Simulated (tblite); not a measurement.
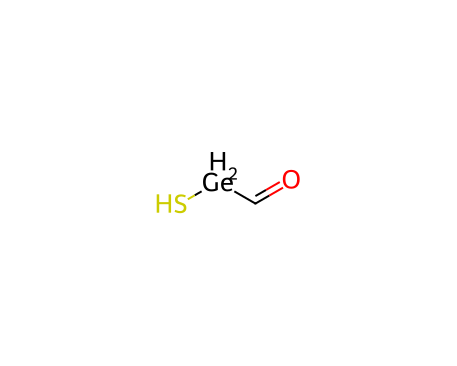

Simulated data, not a measurement (program: tblite).

A structural formula.

Write the SMILES.

O=[CH][GeH2][SH]

What is the molecular formula?

CH4GeOS.
